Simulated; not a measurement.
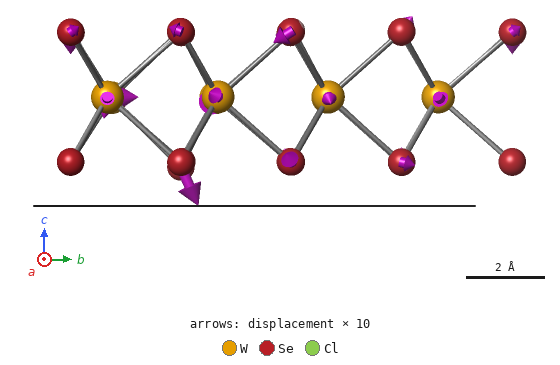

This is a relaxation of a slab of composition W16Se31Cl. The starting structure is drawn faded, the final one solid; purple arrows show the displacements, magnified 10 times.

The picture is a ball-and-stick view of the cell of the calculation, outlined in the plane, without the vacuum, seen along the a axis.

These are results of DFT, PBEsol, PAW, plane waves, not measurements. Set-up: plane-wave cutoff 420 eV; k-point mesh 1 × 1 × 1; collinear spin; atoms relaxed in a fixed cell; force threshold 0.03 eV/Å; at most 80 steps.

### What did the optimiser do to the structure, and how much energy did it gain?

Over 6 geometry steps the energy falls by 0.616 eV per cell of the calculation. Largest force component: 1.4 eV/Å at the start, 0.012 eV/Å at the end. A Se atom moves most relative to the layer's centre: 0.12 Å at 24° to the normal (−c side). By element the largest moves are Se 0.12 Å, W 0.11 Å, Cl 0.03 Å. The cell stays as it was. Among the contacts that change: W–W 3.286 → 3.088 Å, W–W 3.235 → 3.089 Å, Se–W 2.435 → 2.521 Å, Se–W 2.462 → 2.545 Å. Among the angles between lasting bonds that change: Se–W–Cl 83.1° → 88.8°, Se–W–Cl 83.9° → 88.8°, Se–W–Cl 134.0° → 138.6°. The run took 12 s on 1 × NVIDIA GB200 with 8 threads of Arm Neoverse-V2, peak memory 2.4 GiB.
